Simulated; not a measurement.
Molecular dynamics, with input and output: C₂H₈O₃Si (part 1 of 4)

C₂H₈O₃Si, computed with RKS B3LYP-D4/STO-3G.

It belongs to a series of runs on one base structure; here: dynamics from the start.

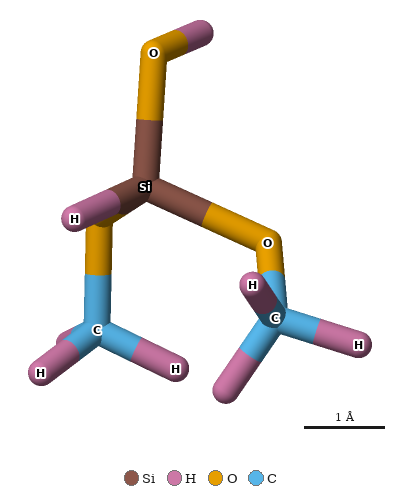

Figure 1. The starting structure (stick view, seen at a tilt). Bond lengths as drawn: C–H 1.11 Å, C–O 1.46 Å, H–O 1.02 Å, H–Si 1.45 Å and O–Si 1.70 to 1.72 Å.

The input
```yaml
crystal:
  periodic: [false, false, false]
  atoms:
    - { symbol: Si, position_ang: [-0.049388, -0.098931, 0.073654] }
    - { symbol: H, position_ang: [-0.400122, -0.024229, 1.481057] }
    - { symbol: O, position_ang: [1.643813, -0.097453, -0.021848] }
    - { symbol: H, position_ang: [1.849737, -0.08914, -1.022879] }
    - { symbol: O, position_ang: [-0.562918, 1.256207, -0.844952] }
    - { symbol: C, position_ang: [-2.020678, 1.308114, -0.942446] }
    - { symbol: H, position_ang: [-2.524158, 1.443767, 0.042852] }
    - { symbol: H, position_ang: [-2.283763, 2.182022, -1.571426] }
    - { symbol: H, position_ang: [-2.461881, 0.404623, -1.42116] }
    - { symbol: O, position_ang: [-0.693017, -1.501591, -0.683313] }
    - { symbol: C, position_ang: [-1.562718, -2.275545, 0.197982] }
    - { symbol: H, position_ang: [-1.075355, -2.590901, 1.148909] }
    - { symbol: H, position_ang: [-2.502524, -1.741762, 0.471351] }
    - { symbol: H, position_ang: [-1.853628, -3.196581, -0.346981] }
basis:
  gaussian: { orbitals: STO-3G }
hamiltonian:
  xc: b3lyp
  dispersion: d4
md:
  timestep: 0.5
  n_steps: 150
  ensemble: nve
  temperature: 1000.0
  initial_velocities: maxwell_boltzmann
  seed: 206731
```

Run as:
```bash
dft run input.yaml --threads 1 --pin off --max-ram 2048MiB --backend cpu --events-out ev --progress --plain --runs-dir out
```

Output
```
Engine: dft, aarch64-unknown-linux-gnu
Functional definition: B3LYP
  parameter a0 = 0.2
  parameter ax = 0.72
  parameter ac = 0.81
  exchange = (1 - a0 - ax)*slater_x + ax*b88_x + a0*exact_x
  correlation = (1 - ac)*vwn_rpa_c + ac*lyp_c
625 factors; integrals over basis functions are off by at most 1.1e-5 eV
mean field evaluation 1: about -16017.6924 eV, gradient 3.4e1 eV
mean field evaluation 2: about -16016.6981 eV, gradient 4.1e1 eV
mean field evaluation 4: about -16021.5745 eV, gradient 8.4e-1 eV
mean field evaluation 8: about -16021.5188 eV, gradient 1.6e-2 eV
mean field -16021.51878977 eV, -588.7799557486 hartree, gradient 2.5e-5 eV, S^2 0.000000; 0 other end points of the search recorded, 0 dependent functions left out
the calculation of the forces begins
reference -16021.51900298 eV, -588.7799635839 hartree; 29, 29 occupied and 13, 13 virtual orbitals, 625 factors
md step     0: t =     0.00 fs  T =  1000.0 K  F+E_penalty+E_count = -16021.96425248 eV  E_kin = 1.551120 eV  conserved = -16020.41313249 eV  (22 SCF iters)
these checks for a lower state are left out or cut short: starts, cluster_reference, orbital_swaps, neighbouring_geometries, increment
625 factors; integrals over basis functions are off by at most 1.2e-5 eV
mean field evaluation 16: about -16021.5474 eV, gradient 5.4e-3 eV
mean field -16021.49123585 eV, -588.7789431607 hartree, gradient 2.6e-5 eV, S^2 0.000000; 0 other end points of the search recorded, 0 dependent functions left out
the calculation of the forces begins
reference -16021.49144903 eV, -588.7789509948 hartree; 29, 29 occupied and 13, 13 virtual orbitals, 625 factors
md step     1: t =     0.50 fs  T =   982.6 K  F+E_penalty+E_count = -16021.93709762 eV  E_kin = 1.524069 eV  conserved = -16020.41302858 eV  (25 SCF iters, 3 dispersion substeps)
[... from here on the SCF iterations and repeated set-up lines of each step are left out, up to the last step ...]
md step     2: t =     1.00 fs  T =   932.4 K  F+E_penalty+E_count = -16021.85838940 eV  E_kin = 1.446221 eV  conserved = -16020.41216881 eV  (25 SCF iters, 3 dispersion substeps)
md step     3: t =     1.50 fs  T =   858.5 K  F+E_penalty+E_count = -16021.74246244 eV  E_kin = 1.331669 eV  conserved = -16020.41079367 eV  (25 SCF iters, 3 dispersion substeps)
md step     4: t =     2.00 fs  T =   774.8 K  F+E_penalty+E_count = -16021.61129658 eV  E_kin = 1.201871 eV  conserved = -16020.40942595 eV  (26 SCF iters, 3 dispersion substeps)
md step     5: t =     2.50 fs  T =   694.9 K  F+E_penalty+E_count = -16021.48650961 eV  E_kin = 1.077914 eV  conserved = -16020.40859531 eV  (26 SCF iters, 3 dispersion substeps)
md step     6: t =     3.00 fs  T =   627.2 K  F+E_penalty+E_count = -16021.38138849 eV  E_kin = 0.972891 eV  conserved = -16020.40849782 eV  (26 SCF iters, 3 dispersion substeps)
md step     7: t =     3.50 fs  T =   573.1 K  F+E_penalty+E_count = -16021.29788416 eV  E_kin = 0.888979 eV  conserved = -16020.40890516 eV  (26 SCF iters, 3 dispersion substeps)
md step     8: t =     4.00 fs  T =   529.0 K  F+E_penalty+E_count = -16021.22989180 eV  E_kin = 0.820492 eV  conserved = -16020.40939947 eV  (26 SCF iters, 3 dispersion substeps)
md step     9: t =     4.50 fs  T =   489.9 K  F+E_penalty+E_count = -16021.16952213 eV  E_kin = 0.759855 eV  conserved = -16020.40966759 eV  (26 SCF iters, 3 dispersion substeps)
md step    10: t =     5.00 fs  T =   452.9 K  F+E_penalty+E_count = -16021.11206190 eV  E_kin = 0.702450 eV  conserved = -16020.40961207 eV  (26 SCF iters, 3 dispersion substeps)
md step    11: t =     5.50 fs  T =   418.1 K  F+E_penalty+E_count = -16021.05776583 eV  E_kin = 0.648471 eV  conserved = -16020.40929508 eV  (26 SCF iters, 3 dispersion substeps)
md step    12: t =     6.00 fs  T =   388.3 K  F+E_penalty+E_count = -16021.01112202 eV  E_kin = 0.602280 eV  conserved = -16020.40884174 eV  (25 SCF iters, 3 dispersion substeps)
md step    13: t =     6.50 fs  T =   367.9 K  F+E_penalty+E_count = -16020.97897852 eV  E_kin = 0.570598 eV  conserved = -16020.40838093 eV  (25 SCF iters, 3 dispersion substeps)
md step    14: t =     7.00 fs  T =   361.3 K  F+E_penalty+E_count = -16020.96844830 eV  E_kin = 0.560412 eV  conserved = -16020.40803651 eV  (26 SCF iters, 3 dispersion substeps)
md step    15: t =     7.50 fs  T =   372.0 K  F+E_penalty+E_count = -16020.98486443 eV  E_kin = 0.576941 eV  conserved = -16020.40792369 eV  (26 SCF iters, 3 dispersion substeps)
md step    16: t =     8.00 fs  T =   400.8 K  F+E_penalty+E_count = -16021.02987955 eV  E_kin = 0.621743 eV  conserved = -16020.40813612 eV  (26 SCF iters, 3 dispersion substeps)
md step    17: t =     8.50 fs  T =   445.7 K  F+E_penalty+E_count = -16021.09998692 eV  E_kin = 0.691277 eV  conserved = -16020.40870989 eV  (23 SCF iters, 3 dispersion substeps)
md step    18: t =     9.00 fs  T =   500.6 K  F+E_penalty+E_count = -16021.18603637 eV  E_kin = 0.776456 eV  conserved = -16020.40958041 eV  (26 SCF iters, 3 dispersion substeps)
md step    19: t =     9.50 fs  T =   556.9 K  F+E_penalty+E_count = -16021.27432738 eV  E_kin = 0.863753 eV  conserved = -16020.41057416 eV  (26 SCF iters, 3 dispersion substeps)
md step    20: t =    10.00 fs  T =   604.7 K  F+E_penalty+E_count = -16021.34940025 eV  E_kin = 0.937962 eV  conserved = -16020.41143840 eV  (26 SCF iters, 3 dispersion substeps)
md step    21: t =    10.50 fs  T =   635.7 K  F+E_penalty+E_count = -16021.39801991 eV  E_kin = 0.986113 eV  conserved = -16020.41190656 eV  (25 SCF iters, 3 dispersion substeps)
md step    22: t =    11.00 fs  T =   645.7 K  F+E_penalty+E_count = -16021.41328434 eV  E_kin = 1.001490 eV  conserved = -16020.41179409 eV  (25 SCF iters, 3 dispersion substeps)
md step    23: t =    11.50 fs  T =   635.8 K  F+E_penalty+E_count = -16021.39735000 eV  E_kin = 0.986241 eV  conserved = -16020.41110949 eV  (26 SCF iters, 3 dispersion substeps)
md step    24: t =    12.00 fs  T =   613.1 K  F+E_penalty+E_count = -16021.36108001 eV  E_kin = 0.950947 eV  conserved = -16020.41013341 eV  (26 SCF iters, 3 dispersion substeps)
md step    25: t =    12.50 fs  T =   586.9 K  F+E_penalty+E_count = -16021.31963027 eV  E_kin = 0.910299 eV  conserved = -16020.40933176 eV  (26 SCF iters, 3 dispersion substeps)
md step    26: t =    13.00 fs  T =   565.0 K  F+E_penalty+E_count = -16021.28540490 eV  E_kin = 0.876327 eV  conserved = -16020.40907745 eV  (25 SCF iters, 3 dispersion substeps)
md step    27: t =    13.50 fs  T =   550.0 K  F+E_penalty+E_count = -16021.26251288 eV  E_kin = 0.853134 eV  conserved = -16020.40937855 eV  (25 SCF iters, 3 dispersion substeps)
md step    28: t =    14.00 fs  T =   539.4 K  F+E_penalty+E_count = -16021.24657640 eV  E_kin = 0.836674 eV  conserved = -16020.40990281 eV  (26 SCF iters, 3 dispersion substeps)
md step    29: t =    14.50 fs  T =   528.2 K  F+E_penalty+E_count = -16021.22956459 eV  E_kin = 0.819295 eV  conserved = -16020.41027001 eV  (27 SCF iters, 3 dispersion substeps)
md step    30: t =    15.00 fs  T =   512.7 K  F+E_penalty+E_count = -16021.20551152 eV  E_kin = 0.795205 eV  conserved = -16020.41030609 eV  (28 SCF iters, 3 dispersion substeps)
md step    31: t =    15.50 fs  T =   492.1 K  F+E_penalty+E_count = -16021.17338592 eV  E_kin = 0.763323 eV  conserved = -16020.41006259 eV  (27 SCF iters, 3 dispersion substeps)
md step    32: t =    16.00 fs  T =   468.6 K  F+E_penalty+E_count = -16021.13659278 eV  E_kin = 0.726905 eV  conserved = -16020.40968791 eV  (28 SCF iters, 3 dispersion substeps)
md step    33: t =    16.50 fs  T =   445.8 K  F+E_penalty+E_count = -16021.10082968 eV  E_kin = 0.691515 eV  conserved = -16020.40931461 eV  (27 SCF iters, 3 dispersion substeps)
md step    34: t =    17.00 fs  T =   427.4 K  F+E_penalty+E_count = -16021.07198153 eV  E_kin = 0.662952 eV  conserved = -16020.40903003 eV  (27 SCF iters, 3 dispersion substeps)
md step    35: t =    17.50 fs  T =   416.3 K  F+E_penalty+E_count = -16021.05459232 eV  E_kin = 0.645691 eV  conserved = -16020.40890150 eV  (23 SCF iters, 3 dispersion substeps)
md step    36: t =    18.00 fs  T =   413.7 K  F+E_penalty+E_count = -16021.05066438 eV  E_kin = 0.641660 eV  conserved = -16020.40900481 eV  (27 SCF iters, 3 dispersion substeps)
md step    37: t =    18.50 fs  T =   418.5 K  F+E_penalty+E_count = -16021.05855000 eV  E_kin = 0.649190 eV  conserved = -16020.40936000 eV  (27 SCF iters, 3 dispersion substeps)
md step    38: t =    19.00 fs  T =   427.1 K  F+E_penalty+E_count = -16021.07248767 eV  E_kin = 0.662552 eV  conserved = -16020.40993562 eV  (27 SCF iters, 3 dispersion substeps)
md step    39: t =    19.50 fs  T =   433.7 K  F+E_penalty+E_count = -16021.08332622 eV  E_kin = 0.672744 eV  conserved = -16020.41058259 eV  (27 SCF iters, 3 dispersion substeps)
md step    40: t =    20.00 fs  T =   431.9 K  F+E_penalty+E_count = -16021.08094936 eV  E_kin = 0.669877 eV  conserved = -16020.41107205 eV  (27 SCF iters, 3 dispersion substeps)
md step    41: t =    20.50 fs  T =   416.9 K  F+E_penalty+E_count = -16021.05788541 eV  E_kin = 0.646715 eV  conserved = -16020.41117012 eV  (27 SCF iters, 3 dispersion substeps)
md step    42: t =    21.00 fs  T =   388.2 K  F+E_penalty+E_count = -16021.01291332 eV  E_kin = 0.602176 eV  conserved = -16020.41073746 eV  (27 SCF iters, 3 dispersion substeps)
md step    43: t =    21.50 fs  T =   350.3 K  F+E_penalty+E_count = -16020.95311553 eV  E_kin = 0.543292 eV  conserved = -16020.40982389 eV  (27 SCF iters, 3 dispersion substeps)
md step    44: t =    22.00 fs  T =   312.2 K  F+E_penalty+E_count = -16020.89295932 eV  E_kin = 0.484250 eV  conserved = -16020.40870976 eV  (27 SCF iters, 3 dispersion substeps)
md step    45: t =    22.50 fs  T =   285.0 K  F+E_penalty+E_count = -16020.84985532 eV  E_kin = 0.442025 eV  conserved = -16020.40783075 eV  (28 SCF iters, 3 dispersion substeps)
md step    46: t =    23.00 fs  T =   277.2 K  F+E_penalty+E_count = -16020.83747866 eV  E_kin = 0.429922 eV  conserved = -16020.40755656 eV  (28 SCF iters, 3 dispersion substeps)
md step    47: t =    23.50 fs  T =   291.5 K  F+E_penalty+E_count = -16020.86016665 eV  E_kin = 0.452202 eV  conserved = -16020.40796495 eV  (27 SCF iters, 3 dispersion substeps)
md step    48: t =    24.00 fs  T =   324.2 K  F+E_penalty+E_count = -16020.91170680 eV  E_kin = 0.502901 eV  conserved = -16020.40880545 eV  (27 SCF iters, 3 dispersion substeps)
md step    49: t =    24.50 fs  T =   367.0 K  F+E_penalty+E_count = -16020.97901545 eV  E_kin = 0.569319 eV  conserved = -16020.40969651 eV  (28 SCF iters, 3 dispersion substeps)
md step    50: t =    25.00 fs  T =   411.1 K  F+E_penalty+E_count = -16021.04795705 eV  E_kin = 0.637612 eV  conserved = -16020.41034466 eV  (28 SCF iters, 3 dispersion substeps)
md step    51: t =    25.50 fs  T =   449.6 K  F+E_penalty+E_count = -16021.10801942 eV  E_kin = 0.697402 eV  conserved = -16020.41061745 eV  (27 SCF iters, 3 dispersion substeps)
md step    52: t =    26.00 fs  T =   479.6 K  F+E_penalty+E_count = -16021.15448628 eV  E_kin = 0.743942 eV  conserved = -16020.41054474 eV  (24 SCF iters, 3 dispersion substeps)
md step    53: t =    26.50 fs  T =   501.7 K  F+E_penalty+E_count = -16021.18835259 eV  E_kin = 0.778151 eV  conserved = -16020.41020135 eV  (27 SCF iters, 3 dispersion substeps)
md step    54: t =    27.00 fs  T =   519.2 K  F+E_penalty+E_count = -16021.21500277 eV  E_kin = 0.805277 eV  conserved = -16020.40972575 eV  (27 SCF iters, 3 dispersion substeps)
md step    55: t =    27.50 fs  T =   536.8 K  F+E_penalty+E_count = -16021.24191520 eV  E_kin = 0.832612 eV  conserved = -16020.40930325 eV  (28 SCF iters, 3 dispersion substeps)
md step    56: t =    28.00 fs  T =   558.7 K  F+E_penalty+E_count = -16021.27566728 eV  E_kin = 0.866536 eV  conserved = -16020.40913171 eV  (28 SCF iters, 3 dispersion substeps)
md step    57: t =    28.50 fs  T =   586.3 K  F+E_penalty+E_count = -16021.31882454 eV  E_kin = 0.909475 eV  conserved = -16020.40934934 eV  (27 SCF iters, 3 dispersion substeps)
md step    58: t =    29.00 fs  T =   617.5 K  F+E_penalty+E_count = -16021.36784575 eV  E_kin = 0.957891 eV  conserved = -16020.40995463 eV  (28 SCF iters, 3 dispersion substeps)
md step    59: t =    29.50 fs  T =   646.2 K  F+E_penalty+E_count = -16021.41315424 eV  E_kin = 1.002370 eV  conserved = -16020.41078410 eV  (27 SCF iters, 3 dispersion substeps)
md step    60: t =    30.00 fs  T =   664.1 K  F+E_penalty+E_count = -16021.44169745 eV  E_kin = 1.030128 eV  conserved = -16020.41156926 eV  (27 SCF iters, 3 dispersion substeps)
md step    61: t =    30.50 fs  T =   663.5 K  F+E_penalty+E_count = -16021.44115224 eV  E_kin = 1.029128 eV  conserved = -16020.41202437 eV  (26 SCF iters, 3 dispersion substeps)
md step    62: t =    31.00 fs  T =   639.8 K  F+E_penalty+E_count = -16021.40430281 eV  E_kin = 0.992345 eV  conserved = -16020.41195801 eV  (26 SCF iters, 3 dispersion substeps)
md step    63: t =    31.50 fs  T =   593.6 K  F+E_penalty+E_count = -16021.33207207 eV  E_kin = 0.920749 eV  conserved = -16020.41132276 eV  (26 SCF iters, 3 dispersion substeps)
md step    64: t =    32.00 fs  T =   531.2 K  F+E_penalty+E_count = -16021.23425513 eV  E_kin = 0.824006 eV  conserved = -16020.41024882 eV  (26 SCF iters, 3 dispersion substeps)
md step    65: t =    32.50 fs  T =   463.2 K  F+E_penalty+E_count = -16021.12745705 eV  E_kin = 0.718425 eV  conserved = -16020.40903242 eV  (27 SCF iters, 3 dispersion substeps)
md step    66: t =    33.00 fs  T =   401.3 K  F+E_penalty+E_count = -16021.03049339 eV  E_kin = 0.622451 eV  conserved = -16020.40804236 eV  (26 SCF iters, 3 dispersion substeps)
md step    67: t =    33.50 fs  T =   355.3 K  F+E_penalty+E_count = -16020.95873595 eV  E_kin = 0.551181 eV  conserved = -16020.40755487 eV  (27 SCF iters, 3 dispersion substeps)
md step    68: t =    34.00 fs  T =   330.3 K  F+E_penalty+E_count = -16020.91991341 eV  E_kin = 0.512312 eV  conserved = -16020.40760188 eV  (27 SCF iters, 3 dispersion substeps)
md step    69: t =    34.50 fs  T =   325.9 K  F+E_penalty+E_count = -16020.91347893 eV  E_kin = 0.505484 eV  conserved = -16020.40799459 eV  (27 SCF iters, 3 dispersion substeps)
md step    70: t =    35.00 fs  T =   338.4 K  F+E_penalty+E_count = -16020.93341078 eV  E_kin = 0.524951 eV  conserved = -16020.40845974 eV  (25 SCF iters, 3 dispersion substeps)
md step    71: t =    35.50 fs  T =   363.3 K  F+E_penalty+E_count = -16020.97236653 eV  E_kin = 0.563573 eV  conserved = -16020.40879334 eV  (26 SCF iters, 3 dispersion substeps)
md step    72: t =    36.00 fs  T =   397.1 K  F+E_penalty+E_count = -16021.02486659 eV  E_kin = 0.615927 eV  conserved = -16020.40893947 eV  (26 SCF iters, 3 dispersion substeps)
md step    73: t =    36.50 fs  T =   438.0 K  F+E_penalty+E_count = -16021.08836558 eV  E_kin = 0.679413 eV  conserved = -16020.40895255 eV  (27 SCF iters, 3 dispersion substeps)
md step    74: t =    37.00 fs  T =   485.8 K  F+E_penalty+E_count = -16021.16244247 eV  E_kin = 0.753482 eV  conserved = -16020.40896031 eV  (26 SCF iters, 3 dispersion substeps)
md step    75: t =    37.50 fs  T =   540.1 K  F+E_penalty+E_count = -16021.24683037 eV  E_kin = 0.837731 eV  conserved = -16020.40909910 eV  (26 SCF iters, 3 dispersion substeps)
md step    76: t =    38.00 fs  T =   599.5 K  F+E_penalty+E_count = -16021.33929183 eV  E_kin = 0.929844 eV  conserved = -16020.40944802 eV  (25 SCF iters, 3 dispersion substeps)
md step    77: t =    38.50 fs  T =   660.4 K  F+E_penalty+E_count = -16021.43435423 eV  E_kin = 1.024359 eV  conserved = -16020.40999552 eV  (25 SCF iters, 3 dispersion substeps)
md step    78: t =    39.00 fs  T =   717.5 K  F+E_penalty+E_count = -16021.52353733 eV  E_kin = 1.112912 eV  conserved = -16020.41062496 eV  (26 SCF iters, 3 dispersion substeps)
md step    79: t =    39.50 fs  T =   764.6 K  F+E_penalty+E_count = -16021.59708919 eV  E_kin = 1.185913 eV  conserved = -16020.41117596 eV  (25 SCF iters, 3 dispersion substeps)
md step    80: t =    40.00 fs  T =   796.2 K  F+E_penalty+E_count = -16021.64643538 eV  E_kin = 1.234927 eV  conserved = -16020.41150849 eV  (26 SCF iters, 3 dispersion substeps)
md step    81: t =    40.50 fs  T =   809.0 K  F+E_penalty+E_count = -16021.66634683 eV  E_kin = 1.254796 eV  conserved = -16020.41155064 eV  (26 SCF iters, 3 dispersion substeps)
md step    82: t =    41.00 fs  T =   802.5 K  F+E_penalty+E_count = -16021.65607962 eV  E_kin = 1.244767 eV  conserved = -16020.41131300 eV  (27 SCF iters, 3 dispersion substeps)
md step    83: t =    41.50 fs  T =   779.0 K  F+E_penalty+E_count = -16021.61924966 eV  E_kin = 1.208378 eV  conserved = -16020.41087199 eV  (27 SCF iters, 3 dispersion substeps)
md step    84: t =    42.00 fs  T =   742.9 K  F+E_penalty+E_count = -16021.56265475 eV  E_kin = 1.152310 eV  conserved = -16020.41034489 eV  (27 SCF iters, 3 dispersion substeps)
md step    85: t =    42.50 fs  T =   699.2 K  F+E_penalty+E_count = -16021.49446279 eV  E_kin = 1.084607 eV  conserved = -16020.40985597 eV  (28 SCF iters, 3 dispersion substeps)
md step    86: t =    43.00 fs  T =   652.9 K  F+E_penalty+E_count = -16021.42227919 eV  E_kin = 1.012777 eV  conserved = -16020.40950255 eV  (27 SCF iters, 3 dispersion substeps)
md step    87: t =    43.50 fs  T =   607.5 K  F+E_penalty+E_count = -16021.35163414 eV  E_kin = 0.942312 eV  conserved = -16020.40932223 eV  (27 SCF iters, 3 dispersion substeps)
```

Time and hardware: the B3LYP-D4/STO-3G dynamics run behind this (14 atoms in its input) took 8.6 min of wall time on one thread of Arm Neoverse V1, with a peak memory of 0.12 GiB. The host was shared, so the time is rough. The program was a development build.
